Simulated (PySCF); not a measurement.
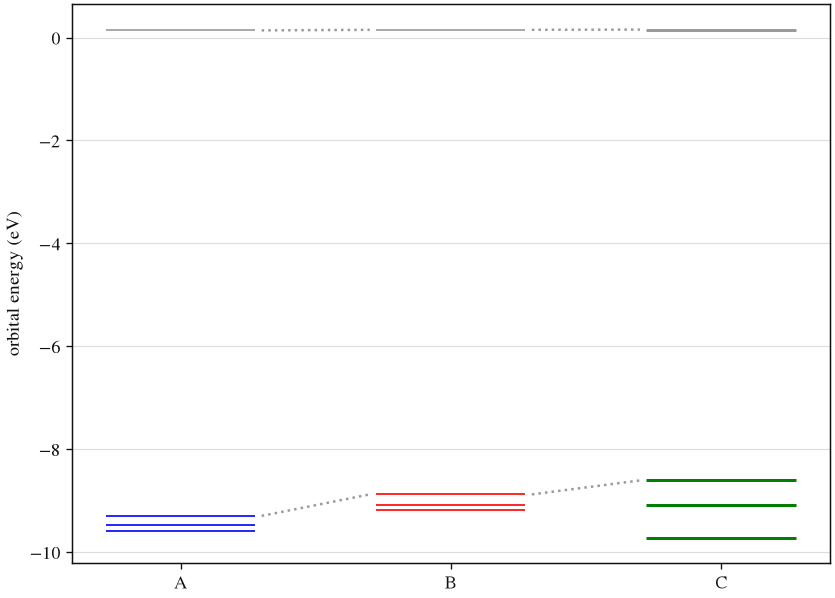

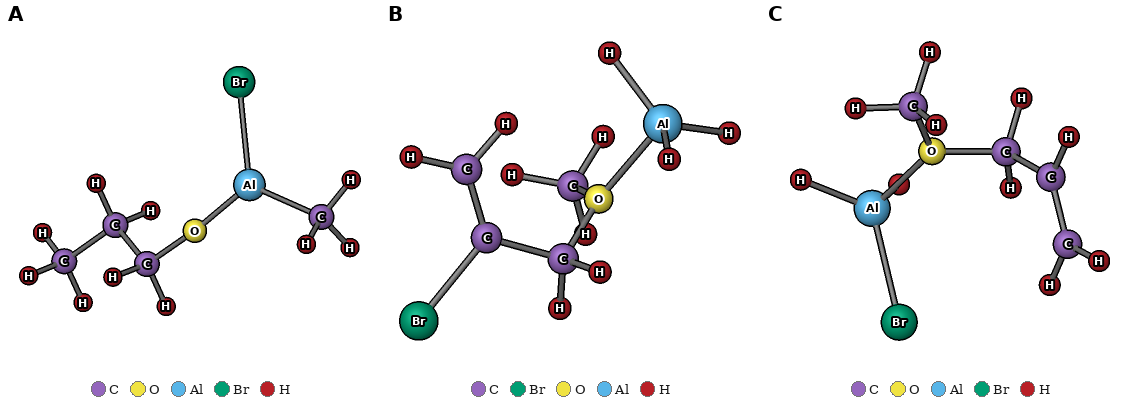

Related molecules: A is C₄H₁₀AlBrO, SMILES CCC[O][Al]([CH3])[Br], singlet; B is C₄H₁₀AlBrO, SMILES C=C(Br)C[O+](C)[AlH3-], singlet; C is C₄H₁₀AlBrO, SMILES C=CC[O+](C)[AlH2-][Br], singlet. Frontier orbital energies, CAM-B3LYP/def2-SVPD in PySCF, at a GFN2-xTB geometry (no frequency check); drawn are at most three filled levels and, in grey, the LUMO with any level within 0.03 eV of it; dotted lines join the HOMOs and the LUMOs.

Question: What does the change do to the frontier levels?

Answer: From A to B the HOMO rises by 0.42 eV and the LUMO hardly moves, so the separation goes from 9.44 to 9.03 eV. From A to C the HOMO rises by 0.69 eV and the LUMO hardly moves, so the separation goes from 9.44 to 8.76 eV.

Limits of at least one run: empty levels above zero depend strongly on the basis; one conformer of a flexible molecule; spin-orbit coupling is left out, and with Br it can shift these levels and split any degenerate set; the tight-binding geometry is rougher than a DFT one and adds to the error.

Run times: 3 timed runs behind this (TDDFT CAM-B3LYP/def2-SVPD; inputs of 17 atoms) needed 2.3 to 2.7 min of wall time each, on one thread of Arm Neoverse N1. The hosts were shared, so the times are rough.
